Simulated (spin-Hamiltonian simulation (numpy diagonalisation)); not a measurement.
# Zero-field µSR signal of a muon near ¹H

Without an applied field, a muon's spin precesses in the fields of nearby nuclear moments. The curve is computed for a muon at rest with two ¹H nuclei on opposite sides, both 1.49 Å away, averaged over a powder.

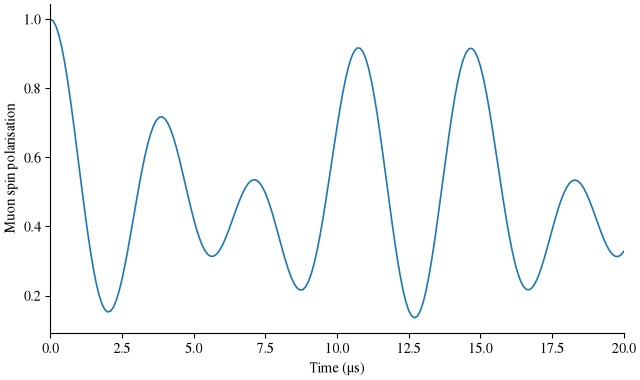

The polarisation first falls to 0.15 at 2.0 µs. Several frequencies overlap in the signal; the strongest parts are near 0.28 and 0.20 MHz. They scale with the dipolar frequency (μ₀/4π) h γ_μ γ_n / r³, 0.116 MHz for the ¹H nuclei, and so with 1/r³: the signal measures the distance to them. For this arrangement of nuclei a share of 0.49 doesn't oscillate.
